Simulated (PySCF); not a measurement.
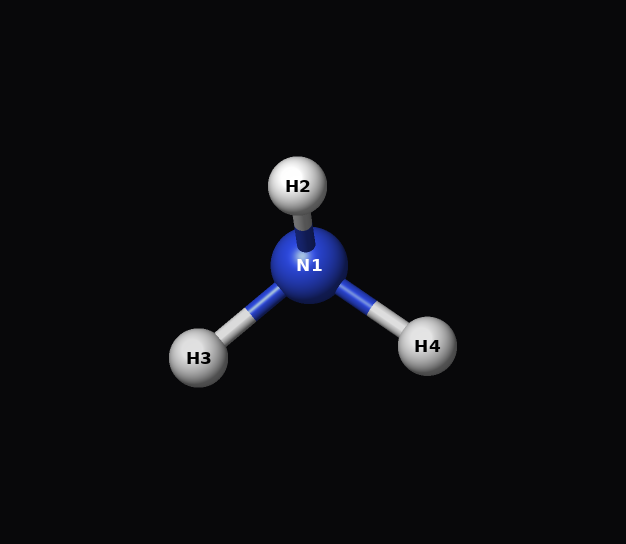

The computed structure is the end point of a PBE0-D3(BJ)/def2-SVP optimisation. No frequency run is at hand to confirm it as a minimum. Level of theory: delta-SCF UKS PBE0, pcX-2 on the ionised atom, pcseg-1 elsewhere, spin-free X2C (PySCF 2.14.0).

Give the core-electron binding energies (to vacuum) of N1 1s.

```csv
atom,level,binding energy (eV)
N1,1s,405.1
```

The PySCF run behind this (4 atoms in its input) took 0.6 s (wall time) on one thread of Arm Neoverse V1, with a peak memory of 0.25 GiB. The host was shared with other jobs, which can slow a run.
